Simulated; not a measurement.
Run report: SiH$_{2}$Cl$_{2}$, molecular dynamics (part 1 of 4)

- system: SiH$_{2}$Cl$_{2}$
- method: RKS PBE0-D4/def2-SVP

It belongs to a series of runs on one base structure; here: dynamics from the last frame of an earlier run. Figures and captions count atoms from 1; the log counts them from 0 in places.

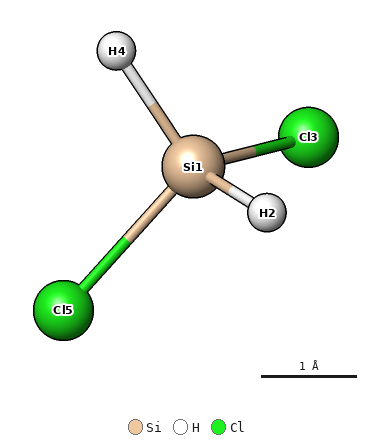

*The input geometry (ball-and-stick view, seen at a tilt; atoms are numbered from 1 in the order of the input).*

Bond lengths as drawn: Cl–Si 2.06 to 2.09 Å and H–Si 1.40 to 1.48 Å.

**Summary**

| quantity | value |
| --- | --- |
| outcome | finished |
| mean temperature over the second half | 322 K |
| trajectory | 100 steps, 100 fs |
| ensemble | nve |
| temperature in the input | 400.0 K |
| time step | 1.0 fs |
| potential energy (last step) | −32936.0512 eV |
| mean-field energy (last step) | −32935.9485 eV |
| largest force (length of the vector) (last step) | 1.849 eV/Å |
| hardware | 1 thread of Arm Neoverse V2, 24 GiB of memory available, shared host |
| wall time | 2.4 min |
| peak memory | 0.12 GiB |

So short a trajectory is not equilibrated.

**The input**
```yaml
crystal:
  periodic: [false, false, false]
  atoms:
    - { symbol: Si, position_ang: [0.009228, 0.010568, 0.005263] }
    - { symbol: H, position_ang: [0.020014, -0.101557, 1.403446] }
    - { symbol: Cl, position_ang: [1.945582, -0.001002, -0.687321] }
    - { symbol: H, position_ang: [-0.717072, 1.166954, -0.576564] }
    - { symbol: Cl, position_ang: [-0.976388, -1.692264, -0.690243] }
basis:
  gaussian: { orbitals: def2-SVP }
hamiltonian:
  xc: pbe0
  dispersion: d4
md:
  timestep: 1.0
  n_steps: 100
  ensemble: nve
  temperature: 400.0
  initial_velocities: maxwell_boltzmann
  seed: 782906
```

Command:
```bash
dft run input.yaml --threads 1 --pin off --max-ram 2048MiB --backend cpu --events-out ev --progress --plain --runs-dir out
```

**The program's output**
```
Engine: dft, aarch64-unknown-linux-gnu
Functional definition: PBE0
  parameter a = 0.25
  parameter kappa = 0.804
  parameter beta = 0.06672455060314922
  exchange = (1 - a)*pbe_x(kappa = kappa, mu = beta*pi^2/3) + a*exact_x
  correlation = pbe_c(beta = beta)
627 factors; integrals over basis functions are off by at most 5.8e-4 eV
mean field evaluation 1: about -32935.6788 eV, gradient 1.1e1 eV
mean field evaluation 2: about -32935.7633 eV, gradient 9.1e0 eV
mean field evaluation 4: about -32935.9740 eV, gradient 2.4e-1 eV
mean field evaluation 8: about -32935.9757 eV, gradient 8.8e-3 eV
mean field -32935.97567513 eV, -1210.3747812550 hartree, gradient 1.3e-5 eV, S^2 0.000000; 0 other end points of the search recorded, 0 dependent functions left out
the calculation of the forces begins
reference -32935.97569417 eV, -1210.3747819545 hartree; 25, 25 occupied and 39, 39 virtual orbitals, 627 factors
md step     0: t =     0.00 fs  T =   400.0 K  F+E_penalty+E_count = -32936.07846778 eV  E_kin = 0.155112 eV  conserved = -32935.92335579 eV  (22 SCF iters)
these checks for a lower state are left out or cut short: starts, cluster_reference, orbital_swaps, neighbouring_geometries, increment
627 factors; integrals over basis functions are off by at most 6.2e-4 eV
mean field evaluation 16: about -32935.9808 eV, gradient 4.1e-3 eV
mean field -32935.98220747 eV, -1210.3750213138 hartree, gradient 1.6e-5 eV, S^2 0.000000; 0 other end points of the search recorded, 0 dependent functions left out
the calculation of the forces begins
reference -32935.98222656 eV, -1210.3750220155 hartree; 25, 25 occupied and 39, 39 virtual orbitals, 627 factors
md step     1: t =     1.00 fs  T =   416.9 K  F+E_penalty+E_count = -32936.08515556 eV  E_kin = 0.161651 eV  conserved = -32935.92350493 eV  (22 SCF iters, 3 dispersion substeps)
[... from here on the SCF iterations and repeated set-up lines of each step are left out, up to the last step ...]
md step     2: t =     2.00 fs  T =   407.7 K  F+E_penalty+E_count = -32936.08178335 eV  E_kin = 0.158115 eV  conserved = -32935.92366881 eV  (22 SCF iters, 3 dispersion substeps)
md step     3: t =     3.00 fs  T =   366.4 K  F+E_penalty+E_count = -32936.06517809 eV  E_kin = 0.142091 eV  conserved = -32935.92308710 eV  (22 SCF iters, 3 dispersion substeps)
md step     4: t =     4.00 fs  T =   311.6 K  F+E_penalty+E_count = -32936.04287454 eV  E_kin = 0.120850 eV  conserved = -32935.92202405 eV  (22 SCF iters, 3 dispersion substeps)
md step     5: t =     5.00 fs  T =   279.8 K  F+E_penalty+E_count = -32936.02978673 eV  E_kin = 0.108491 eV  conserved = -32935.92129606 eV  (21 SCF iters, 3 dispersion substeps)
md step     6: t =     6.00 fs  T =   296.2 K  F+E_penalty+E_count = -32936.03633178 eV  E_kin = 0.114851 eV  conserved = -32935.92148039 eV  (21 SCF iters, 3 dispersion substeps)
md step     7: t =     7.00 fs  T =   353.3 K  F+E_penalty+E_count = -32936.05959868 eV  E_kin = 0.136984 eV  conserved = -32935.92261453 eV  (21 SCF iters, 3 dispersion substeps)
md step     8: t =     8.00 fs  T =   410.0 K  F+E_penalty+E_count = -32936.08304176 eV  E_kin = 0.158991 eV  conserved = -32935.92405066 eV  (21 SCF iters, 3 dispersion substeps)
md step     9: t =     9.00 fs  T =   418.7 K  F+E_penalty+E_count = -32936.08690860 eV  E_kin = 0.162359 eV  conserved = -32935.92454978 eV  (21 SCF iters, 3 dispersion substeps)
md step    10: t =    10.00 fs  T =   368.7 K  F+E_penalty+E_count = -32936.06640369 eV  E_kin = 0.142990 eV  conserved = -32935.92341369 eV  (21 SCF iters, 3 dispersion substeps)
md step    11: t =    11.00 fs  T =   304.3 K  F+E_penalty+E_count = -32936.03999650 eV  E_kin = 0.117984 eV  conserved = -32935.92201263 eV  (21 SCF iters, 3 dispersion substeps)
md step    12: t =    12.00 fs  T =   275.7 K  F+E_penalty+E_count = -32936.02913288 eV  E_kin = 0.106919 eV  conserved = -32935.92221415 eV  (21 SCF iters, 3 dispersion substeps)
md step    13: t =    13.00 fs  T =   283.5 K  F+E_penalty+E_count = -32936.03307664 eV  E_kin = 0.109950 eV  conserved = -32935.92312652 eV  (21 SCF iters, 3 dispersion substeps)
md step    14: t =    14.00 fs  T =   300.0 K  F+E_penalty+E_count = -32936.03951014 eV  E_kin = 0.116328 eV  conserved = -32935.92318229 eV  (21 SCF iters, 3 dispersion substeps)
md step    15: t =    15.00 fs  T =   314.2 K  F+E_penalty+E_count = -32936.04494900 eV  E_kin = 0.121844 eV  conserved = -32935.92310494 eV  (21 SCF iters, 3 dispersion substeps)
md step    16: t =    16.00 fs  T =   320.2 K  F+E_penalty+E_count = -32936.04767667 eV  E_kin = 0.124157 eV  conserved = -32935.92351969 eV  (22 SCF iters, 3 dispersion substeps)
md step    17: t =    17.00 fs  T =   301.4 K  F+E_penalty+E_count = -32936.04042012 eV  E_kin = 0.116871 eV  conserved = -32935.92354868 eV  (22 SCF iters, 3 dispersion substeps)
md step    18: t =    18.00 fs  T =   255.1 K  F+E_penalty+E_count = -32936.02164276 eV  E_kin = 0.098934 eV  conserved = -32935.92270871 eV  (22 SCF iters, 3 dispersion substeps)
md step    19: t =    19.00 fs  T =   208.5 K  F+E_penalty+E_count = -32936.00248699 eV  E_kin = 0.080871 eV  conserved = -32935.92161554 eV  (21 SCF iters, 3 dispersion substeps)
md step    20: t =    20.00 fs  T =   199.4 K  F+E_penalty+E_count = -32935.99841626 eV  E_kin = 0.077312 eV  conserved = -32935.92110468 eV  (22 SCF iters, 3 dispersion substeps)
md step    21: t =    21.00 fs  T =   245.3 K  F+E_penalty+E_count = -32936.01672227 eV  E_kin = 0.095116 eV  conserved = -32935.92160619 eV  (21 SCF iters, 3 dispersion substeps)
md step    22: t =    22.00 fs  T =   327.2 K  F+E_penalty+E_count = -32936.04985849 eV  E_kin = 0.126894 eV  conserved = -32935.92296422 eV  (21 SCF iters, 3 dispersion substeps)
md step    23: t =    23.00 fs  T =   396.9 K  F+E_penalty+E_count = -32936.07821191 eV  E_kin = 0.153898 eV  conserved = -32935.92431441 eV  (21 SCF iters, 3 dispersion substeps)
md step    24: t =    24.00 fs  T =   410.7 K  F+E_penalty+E_count = -32936.08364819 eV  E_kin = 0.159261 eV  conserved = -32935.92438762 eV  (21 SCF iters, 3 dispersion substeps)
md step    25: t =    25.00 fs  T =   372.7 K  F+E_penalty+E_count = -32936.06750444 eV  E_kin = 0.144530 eV  conserved = -32935.92297428 eV  (21 SCF iters, 3 dispersion substeps)
md step    26: t =    26.00 fs  T =   334.6 K  F+E_penalty+E_count = -32936.05169145 eV  E_kin = 0.129741 eV  conserved = -32935.92195068 eV  (21 SCF iters, 3 dispersion substeps)
md step    27: t =    27.00 fs  T =   334.0 K  F+E_penalty+E_count = -32936.05213566 eV  E_kin = 0.129529 eV  conserved = -32935.92260644 eV  (21 SCF iters, 3 dispersion substeps)
md step    28: t =    28.00 fs  T =   355.9 K  F+E_penalty+E_count = -32936.06140328 eV  E_kin = 0.138019 eV  conserved = -32935.92338394 eV  (20 SCF iters, 3 dispersion substeps)
md step    29: t =    29.00 fs  T =   373.0 K  F+E_penalty+E_count = -32936.06792720 eV  E_kin = 0.144648 eV  conserved = -32935.92327902 eV  (22 SCF iters, 3 dispersion substeps)
md step    30: t =    30.00 fs  T =   378.4 K  F+E_penalty+E_count = -32936.07006276 eV  E_kin = 0.146729 eV  conserved = -32935.92333337 eV  (22 SCF iters, 3 dispersion substeps)
md step    31: t =    31.00 fs  T =   364.1 K  F+E_penalty+E_count = -32936.06485305 eV  E_kin = 0.141173 eV  conserved = -32935.92368051 eV  (22 SCF iters, 3 dispersion substeps)
md step    32: t =    32.00 fs  T =   317.2 K  F+E_penalty+E_count = -32936.04639650 eV  E_kin = 0.123012 eV  conserved = -32935.92338435 eV  (22 SCF iters, 3 dispersion substeps)
md step    33: t =    33.00 fs  T =   246.7 K  F+E_penalty+E_count = -32936.01800791 eV  E_kin = 0.095660 eV  conserved = -32935.92234770 eV  (22 SCF iters, 3 dispersion substeps)
md step    34: t =    34.00 fs  T =   187.3 K  F+E_penalty+E_count = -32935.99397322 eV  E_kin = 0.072623 eV  conserved = -32935.92134990 eV  (21 SCF iters, 3 dispersion substeps)
md step    35: t =    35.00 fs  T =   174.0 K  F+E_penalty+E_count = -32935.98857943 eV  E_kin = 0.067461 eV  conserved = -32935.92111796 eV  (21 SCF iters, 3 dispersion substeps)
md step    36: t =    36.00 fs  T =   214.5 K  F+E_penalty+E_count = -32936.00507918 eV  E_kin = 0.083193 eV  conserved = -32935.92188589 eV  (21 SCF iters, 3 dispersion substeps)
md step    37: t =    37.00 fs  T =   280.8 K  F+E_penalty+E_count = -32936.03214137 eV  E_kin = 0.108874 eV  conserved = -32935.92326709 eV  (21 SCF iters, 3 dispersion substeps)
md step    38: t =    38.00 fs  T =   324.9 K  F+E_penalty+E_count = -32936.05021254 eV  E_kin = 0.125976 eV  conserved = -32935.92423653 eV  (21 SCF iters, 3 dispersion substeps)
md step    39: t =    39.00 fs  T =   317.8 K  F+E_penalty+E_count = -32936.04704223 eV  E_kin = 0.123241 eV  conserved = -32935.92380075 eV  (21 SCF iters, 3 dispersion substeps)
md step    40: t =    40.00 fs  T =   279.8 K  F+E_penalty+E_count = -32936.03100996 eV  E_kin = 0.108510 eV  conserved = -32935.92250015 eV  (21 SCF iters, 3 dispersion substeps)
md step    41: t =    41.00 fs  T =   257.9 K  F+E_penalty+E_count = -32936.02216195 eV  E_kin = 0.100003 eV  conserved = -32935.92215904 eV  (23 SCF iters, 3 dispersion substeps)
md step    42: t =    42.00 fs  T =   269.5 K  F+E_penalty+E_count = -32936.02732088 eV  E_kin = 0.104489 eV  conserved = -32935.92283199 eV  (21 SCF iters, 3 dispersion substeps)
md step    43: t =    43.00 fs  T =   297.7 K  F+E_penalty+E_count = -32936.03848347 eV  E_kin = 0.115461 eV  conserved = -32935.92302208 eV  (21 SCF iters, 3 dispersion substeps)
md step    44: t =    44.00 fs  T =   330.6 K  F+E_penalty+E_count = -32936.05120868 eV  E_kin = 0.128195 eV  conserved = -32935.92301370 eV  (21 SCF iters, 3 dispersion substeps)
md step    45: t =    45.00 fs  T =   358.4 K  F+E_penalty+E_count = -32936.06260077 eV  E_kin = 0.138978 eV  conserved = -32935.92362313 eV  (21 SCF iters, 3 dispersion substeps)
md step    46: t =    46.00 fs  T =   356.8 K  F+E_penalty+E_count = -32936.06234959 eV  E_kin = 0.138348 eV  conserved = -32935.92400163 eV  (21 SCF iters, 3 dispersion substeps)
md step    47: t =    47.00 fs  T =   310.9 K  F+E_penalty+E_count = -32936.04388722 eV  E_kin = 0.120566 eV  conserved = -32935.92332152 eV  (22 SCF iters, 3 dispersion substeps)
md step    48: t =    48.00 fs  T =   242.1 K  F+E_penalty+E_count = -32936.01593189 eV  E_kin = 0.093870 eV  conserved = -32935.92206154 eV  (21 SCF iters, 3 dispersion substeps)
md step    49: t =    49.00 fs  T =   193.8 K  F+E_penalty+E_count = -32935.99631621 eV  E_kin = 0.075145 eV  conserved = -32935.92117136 eV  (21 SCF iters, 3 dispersion substeps)
md step    50: t =    50.00 fs  T =   198.0 K  F+E_penalty+E_count = -32935.99802247 eV  E_kin = 0.076788 eV  conserved = -32935.92123456 eV  (21 SCF iters, 3 dispersion substeps)
md step    51: t =    51.00 fs  T =   252.2 K  F+E_penalty+E_count = -32936.02006756 eV  E_kin = 0.097798 eV  conserved = -32935.92226976 eV  (21 SCF iters, 3 dispersion substeps)
md step    52: t =    52.00 fs  T =   318.9 K  F+E_penalty+E_count = -32936.04734175 eV  E_kin = 0.123672 eV  conserved = -32935.92366984 eV  (21 SCF iters, 3 dispersion substeps)
md step    53: t =    53.00 fs  T =   350.8 K  F+E_penalty+E_count = -32936.06034153 eV  E_kin = 0.136037 eV  conserved = -32935.92430456 eV  (21 SCF iters, 3 dispersion substeps)
md step    54: t =    54.00 fs  T =   331.0 K  F+E_penalty+E_count = -32936.05184799 eV  E_kin = 0.128354 eV  conserved = -32935.92349363 eV  (21 SCF iters, 3 dispersion substeps)
md step    55: t =    55.00 fs  T =   291.5 K  F+E_penalty+E_count = -32936.03538543 eV  E_kin = 0.113052 eV  conserved = -32935.92233325 eV  (21 SCF iters, 3 dispersion substeps)
md step    56: t =    56.00 fs  T =   274.9 K  F+E_penalty+E_count = -32936.02902811 eV  E_kin = 0.106619 eV  conserved = -32935.92240879 eV  (21 SCF iters, 3 dispersion substeps)
md step    57: t =    57.00 fs  T =   286.4 K  F+E_penalty+E_count = -32936.03406526 eV  E_kin = 0.111062 eV  conserved = -32935.92300323 eV  (21 SCF iters, 3 dispersion substeps)
md step    58: t =    58.00 fs  T =   310.0 K  F+E_penalty+E_count = -32936.04313527 eV  E_kin = 0.120206 eV  conserved = -32935.92292963 eV  (21 SCF iters, 3 dispersion substeps)
md step    59: t =    59.00 fs  T =   340.3 K  F+E_penalty+E_count = -32936.05502657 eV  E_kin = 0.131976 eV  conserved = -32935.92305021 eV  (21 SCF iters, 3 dispersion substeps)
md step    60: t =    60.00 fs  T =   365.2 K  F+E_penalty+E_count = -32936.06539525 eV  E_kin = 0.141618 eV  conserved = -32935.92377678 eV  (21 SCF iters, 3 dispersion substeps)
md step    61: t =    61.00 fs  T =   357.1 K  F+E_penalty+E_count = -32936.06241727 eV  E_kin = 0.138472 eV  conserved = -32935.92394545 eV  (22 SCF iters, 3 dispersion substeps)
md step    62: t =    62.00 fs  T =   307.4 K  F+E_penalty+E_count = -32936.04223365 eV  E_kin = 0.119191 eV  conserved = -32935.92304304 eV  (22 SCF iters, 3 dispersion substeps)
md step    63: t =    63.00 fs  T =   244.6 K  F+E_penalty+E_count = -32936.01666500 eV  E_kin = 0.094854 eV  conserved = -32935.92181080 eV  (22 SCF iters, 3 dispersion substeps)
md step    64: t =    64.00 fs  T =   211.6 K  F+E_penalty+E_count = -32936.00320007 eV  E_kin = 0.082038 eV  conserved = -32935.92116215 eV  (21 SCF iters, 3 dispersion substeps)
md step    65: t =    65.00 fs  T =   231.5 K  F+E_penalty+E_count = -32936.01128895 eV  E_kin = 0.089766 eV  conserved = -32935.92152324 eV  (21 SCF iters, 3 dispersion substeps)
md step    66: t =    66.00 fs  T =   291.1 K  F+E_penalty+E_count = -32936.03561469 eV  E_kin = 0.112897 eV  conserved = -32935.92271795 eV  (21 SCF iters, 3 dispersion substeps)
md step    67: t =    67.00 fs  T =   348.4 K  F+E_penalty+E_count = -32936.05903674 eV  E_kin = 0.135102 eV  conserved = -32935.92393476 eV  (21 SCF iters, 3 dispersion substeps)
md step    68: t =    68.00 fs  T =   363.9 K  F+E_penalty+E_count = -32936.06518270 eV  E_kin = 0.141099 eV  conserved = -32935.92408381 eV  (21 SCF iters, 3 dispersion substeps)
md step    69: t =    69.00 fs  T =   337.4 K  F+E_penalty+E_count = -32936.05389463 eV  E_kin = 0.130835 eV  conserved = -32935.92305947 eV  (21 SCF iters, 3 dispersion substeps)
md step    70: t =    70.00 fs  T =   306.9 K  F+E_penalty+E_count = -32936.04139027 eV  E_kin = 0.119016 eV  conserved = -32935.92237456 eV  (21 SCF iters, 3 dispersion substeps)
md step    71: t =    71.00 fs  T =   300.2 K  F+E_penalty+E_count = -32936.03919706 eV  E_kin = 0.116416 eV  conserved = -32935.92278056 eV  (21 SCF iters, 3 dispersion substeps)
md step    72: t =    72.00 fs  T =   311.9 K  F+E_penalty+E_count = -32936.04390456 eV  E_kin = 0.120967 eV  conserved = -32935.92293770 eV  (21 SCF iters, 3 dispersion substeps)
md step    73: t =    73.00 fs  T =   336.2 K  F+E_penalty+E_count = -32936.05303603 eV  E_kin = 0.130381 eV  conserved = -32935.92265534 eV  (22 SCF iters, 3 dispersion substeps)
md step    74: t =    74.00 fs  T =   372.8 K  F+E_penalty+E_count = -32936.06775933 eV  E_kin = 0.144563 eV  conserved = -32935.92319643 eV  (22 SCF iters, 3 dispersion substeps)
md step    75: t =    75.00 fs  T =   397.9 K  F+E_penalty+E_count = -32936.07836807 eV  E_kin = 0.154295 eV  conserved = -32935.92407329 eV  (22 SCF iters, 3 dispersion substeps)
md step    76: t =    76.00 fs  T =   379.3 K  F+E_penalty+E_count = -32936.07099833 eV  E_kin = 0.147099 eV  conserved = -32935.92389915 eV  (22 SCF iters, 3 dispersion substeps)
md step    77: t =    77.00 fs  T =   319.4 K  F+E_penalty+E_count = -32936.04656338 eV  E_kin = 0.123861 eV  conserved = -32935.92270219 eV  (22 SCF iters, 3 dispersion substeps)
md step    78: t =    78.00 fs  T =   257.5 K  F+E_penalty+E_count = -32936.02137287 eV  E_kin = 0.099870 eV  conserved = -32935.92150270 eV  (21 SCF iters, 3 dispersion substeps)
md step    79: t =    79.00 fs  T =   236.2 K  F+E_penalty+E_count = -32936.01269552 eV  E_kin = 0.091580 eV  conserved = -32935.92111565 eV  (21 SCF iters, 3 dispersion substeps)
md step    80: t =    80.00 fs  T =   269.3 K  F+E_penalty+E_count = -32936.02619717 eV  E_kin = 0.104436 eV  conserved = -32935.92176073 eV  (21 SCF iters, 3 dispersion substeps)
md step    81: t =    81.00 fs  T =   333.5 K  F+E_penalty+E_count = -32936.05237620 eV  E_kin = 0.129316 eV  conserved = -32935.92306023 eV  (21 SCF iters, 3 dispersion substeps)
md step    82: t =    82.00 fs  T =   383.1 K  F+E_penalty+E_count = -32936.07264592 eV  E_kin = 0.148562 eV  conserved = -32935.92408360 eV  (21 SCF iters, 3 dispersion substeps)
md step    83: t =    83.00 fs  T =   385.7 K  F+E_penalty+E_count = -32936.07348552 eV  E_kin = 0.149561 eV  conserved = -32935.92392444 eV  (21 SCF iters, 3 dispersion substeps)
md step    84: t =    84.00 fs  T =   350.7 K  F+E_penalty+E_count = -32936.05891335 eV  E_kin = 0.135979 eV  conserved = -32935.92293477 eV  (22 SCF iters, 3 dispersion substeps)
md step    85: t =    85.00 fs  T =   315.0 K  F+E_penalty+E_count = -32936.04467466 eV  E_kin = 0.122143 eV  conserved = -32935.92253205 eV  (21 SCF iters, 3 dispersion substeps)
md step    86: t =    86.00 fs  T =   299.8 K  F+E_penalty+E_count = -32936.03899892 eV  E_kin = 0.116256 eV  conserved = -32935.92274321 eV  (21 SCF iters, 3 dispersion substeps)
```
